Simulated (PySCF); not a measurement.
## NMR shielding calculation of C7H12O

System: C7H12O (2,2-dimethylcyclopentanone), SMILES CC1(C)CCCC1=O.
Method: GIAO PBE0/pcSseg-1 NMR shielding, non-relativistic, gas phase (PySCF 2.14.0).

The geometry comes from this level: GFN2-xTB. Figures and captions count atoms from 1; the log counts them from 0 in places.

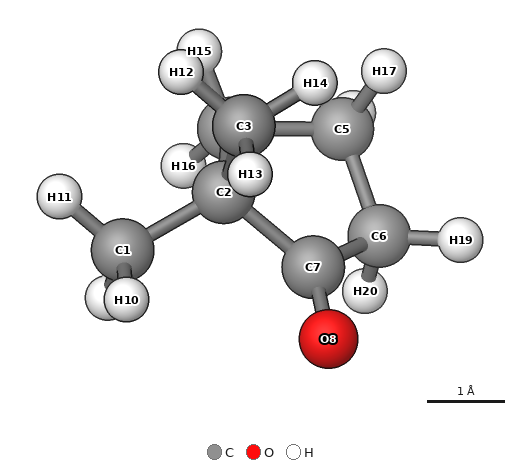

Fig. 1: The structure (ball-and-stick view, seen at a tilt; atoms are numbered from 1 in the order of the input). Bond lengths as drawn: C–C 1.51 to 1.53 Å, C–H 1.09 Å and C–O 1.20 Å.

**Key numbers**

| quantity | value |
| --- | --- |
| outcome | converged |
| total energy | −348.749711 hartree |
| HOMO | −6.92 eV |
| LUMO | −0.43 eV |
| dipole moment | 2.86 D |
| isotropic shielding, C | −41.9 to 164.7 ppm |
| isotropic shielding, O | −300.5 ppm |
| isotropic shielding, H | 29.3 to 31.0 ppm |
| hardware | 1 CPU thread, shared host |
| wall time | 27 s |
| peak memory | 0.78 GiB |

**Input**
```
{"job": {"kind": "nmr", "xc": "PBE0", "basis": "pcSseg-1"}, "charge": 0, "multiplicity": 1}
C     -1.669702    -1.123766     0.237889
C     -0.583152    -0.072528     0.023289
C     -1.225341     1.301031    -0.206856
C      0.394548    -0.432617    -1.102435
C      1.729731     0.185343    -0.680143
C      1.752101     0.014200     0.835930
C      0.301395     0.046653     1.262999
O     -0.097035     0.153395     2.391619
H     -1.227135    -2.103330     0.407395
H     -2.268130    -0.864591     1.107810
H     -2.319125    -1.179899    -0.632955
H     -1.886234     1.264333    -1.070264
H     -1.806169     1.589003     0.666245
H     -0.466994     2.061008    -0.380172
H      0.057161    -0.063122    -2.069769
H      0.494788    -1.517554    -1.169176
H      1.750980     1.245493    -0.936187
H      2.577722    -0.295113    -1.166100
H      2.336741     0.767740     1.362261
H      2.148705    -0.965001     1.115584
```

The first line tells a small driver script what to run in PySCF; the rest is the geometry in Å.

Launched with:
```bash
OMP_NUM_THREADS=1 python <driver script> task.json out
```

**Output**
```
coarse grid: 16128 points
cycle   1  E = -348.5513044438  dE =  1.070e+00  |g| = 8.074e-01  |ddm| = 3.892e+00
cycle   2  E = -348.2376437466  dE =  3.137e-01  |g| = 1.527e+00  |ddm| = 2.328e+00
cycle   3  E = -348.6784592345  dE = -4.408e-01  |g| = 2.111e-01  |ddm| = 1.760e+00
cycle   4  E = -348.6886075294  dE = -1.015e-02  |g| = 5.335e-02  |ddm| = 2.276e-01
cycle   5  E = -348.6892351789  dE = -6.276e-04  |g| = 1.173e-02  |ddm| = 5.908e-02
cycle   6  E = -348.6892621568  dE = -2.698e-05  |g| = 4.029e-03  |ddm| = 1.230e-02
cycle   7  E = -348.6892656503  dE = -3.494e-06  |g| = 7.506e-04  |ddm| = 4.147e-03
final grid: 154128 points
cycle   8  E = -348.7496675161  dE = -4.450e-05  |g| = 1.424e-02  |ddm| = 4.665e-02
cycle   9  E = -348.7495676788  dE =  9.984e-05  |g| = 2.683e-02  |ddm| = 3.401e-02
cycle  10  E = -348.7497090111  dE = -1.413e-04  |g| = 2.988e-03  |ddm| = 2.346e-02
cycle  11  E = -348.7497108705  dE = -1.859e-06  |g| = 2.174e-04  |ddm| = 2.354e-03
cycle  12  E = -348.7497108796  dE = -9.093e-09  |g| = 1.091e-04  |ddm| = 4.266e-04
cycle  13  E = -348.7497108822  dE = -2.627e-09  |g| = 2.582e-05  |ddm| = 1.220e-04
cycle  14  E = -348.7497108823  dE = -1.504e-10  |g| = 4.290e-06  |ddm| = 2.576e-05
```

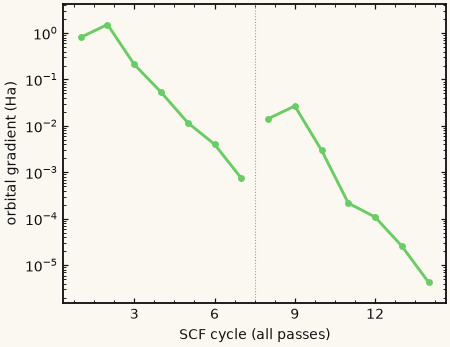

Fig. 2: Convergence of the self-consistent field: orbital gradient against the SCF cycle. The dotted line marks the change from a coarse to the final integration grid. The first 7 cycles use a coarse grid, the final grid takes over at cycle 8, and the field converges after 14 cycles in all.

```
converged SCF energy = -348.7497108823

GIAO shielding tensors (ppm)
atom      isotropic    diamagn.    paramagn.     s11        s22        s33       span
  0 C      159.237     244.654     -85.417    140.420    151.708    185.584     45.164
  1 C      140.490     251.338    -110.848    129.404    134.763    157.303     27.898
  2 C      160.915     246.425     -85.510    136.582    160.371    185.792     49.210
  3 C      145.394     247.845    -102.452    125.163    142.533    168.485     43.322
  4 C      164.672     248.749     -84.077    149.589    167.966    176.461     26.872
  5 C      146.081     253.252    -107.170    125.858    142.798    169.588     43.730
  6 C      -41.851     250.348    -292.199   -117.489    -76.022     67.959    185.448
  7 O     -300.467     399.576    -700.044   -879.267   -406.885    384.750   1264.017
  8 H       30.990      30.497       0.492     26.547     28.962     37.459     10.912
  9 H       30.056      30.449      -0.393     26.092     27.975     36.100     10.008
 10 H       30.743      30.339       0.404     27.132     28.481     36.615      9.483
 11 H       30.943      30.881       0.062     27.510     28.202     37.118      9.609
 12 H       30.641      30.861      -0.219     26.342     28.607     36.976     10.634
 13 H       30.566      31.029      -0.463     25.458     29.998     36.241     10.783
 14 H       29.903      32.069      -2.166     26.328     28.716     34.665      8.337
 15 H       30.009      32.450      -2.441     24.915     29.970     35.141     10.226
 16 H       29.839      31.077      -1.239     25.621     27.938     35.956     10.335
 17 H       29.794      29.729       0.065     25.488     27.081     36.814     11.327
 18 H       29.329      29.801      -0.473     25.362     27.569     35.055      9.693
 19 H       29.485      30.183      -0.698     25.742     27.410     35.302      9.560
```

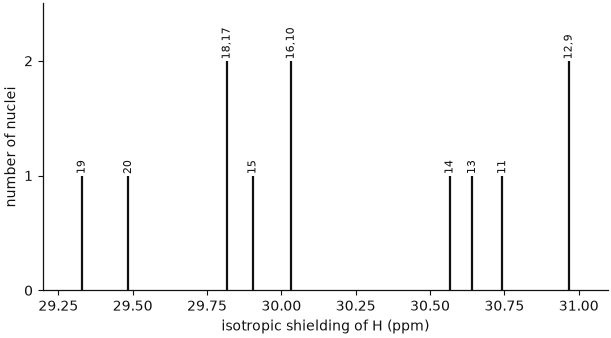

Fig. 3: Isotropic shieldings of the hydrogen nuclei in this fixed geometry, labelled by atom number; shielding grows to the right, so chemical shift grows to the left. The least shielded is H19 (29.3 ppm), the most shielded H9 (31.0 ppm).

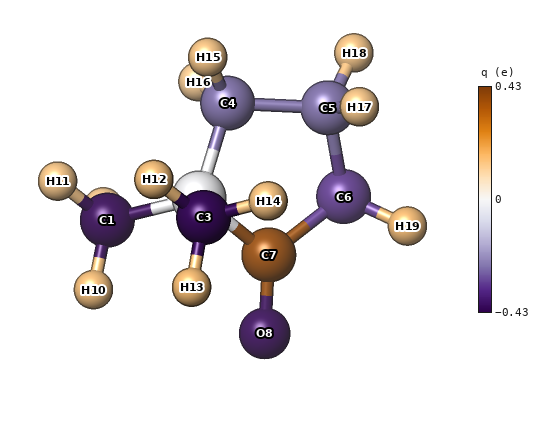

Fig. 4: IAO charges, as the colour of each atom (ball-and-stick view, seen at a tilt; atoms are numbered from 1 in the order of the input). By element: C −0.41 to +0.39, O −0.41 and H +0.13 to +0.16 e.

Hardware: one thread of Arm Neoverse V2. The machine was shared with other jobs.
